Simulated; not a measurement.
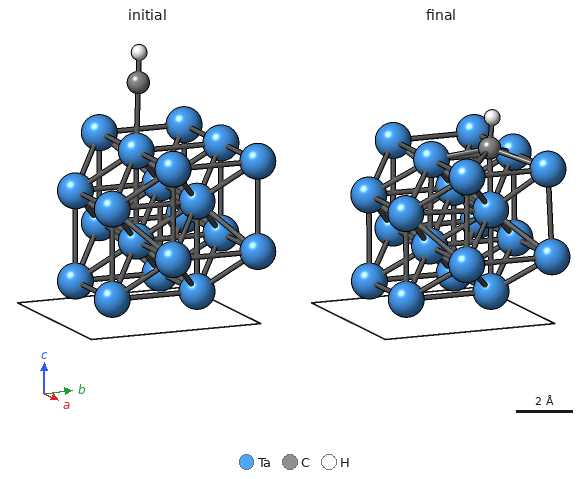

The structure of a slab of composition Ta$_{16}$HC before (left) and after (right) a constrained relaxation, at one scale.

The picture is a ball-and-stick view of the cell of the calculation, outlined in the plane, without the vacuum (origin shifted), seen slightly off an axis.

It is CH on Ta(100), set down by a guess. The run prepares the start of a later molecular dynamics calculation, from a guessed geometry. 4 atoms are held fixed.

These are results of DFT PBEsol, scalar-relativistic, plane waves, PAW, not measurements. (plane-wave cutoff 420 eV; k-point mesh 3 × 3 × 1; occupations fermi dirac; smearing width 0.05 eV; no spin polarisation; atoms relaxed in a fixed cell; force threshold 0.08 eV/Å; at most 25 steps)

> What changed between the two?

The relaxation stopped without meeting its thresholds, so the last structure isn't shown to be converged. It used up its limit of 25 steps. The H atom moves most: 3.16 Å at 45° to the normal (−c side). By element the largest moves are H 3.16 Å, C 3.12 Å, Ta 0.39 Å. The lattice vectors keep their values. Among the contacts that change: C–Ta 5.248 → 2.347 Å, C–Ta 4.743 → 2.234 Å, C–Ta 4.101 → 2.263 Å, C–Ta 4.127 → 2.420 Å. New near contacts form, among them: C–Ta (4.10 → 2.26 Å), C–Ta (4.13 → 2.42 Å), C–Ta (4.74 → 2.23 Å), C–Ta (5.25 → 2.35 Å). Bond angles that change, for instance: Ta–C–H 177.7° → 109.0°. After 24 geometry steps the energy has fallen by 6.670 eV per cell of the calculation. Largest force component: 4.8 eV/Å at the start, 0.4 eV/Å at the end. The run took 3.9 min on 4 threads of AMD EPYC 7B13 (Zen 3) (shared host), peak memory 2.1 GiB.

Limits of the set-up: the program's low-accuracy preset was used; the periodic images lie only 6.6 Å apart, so the values are limited by the cell's size.
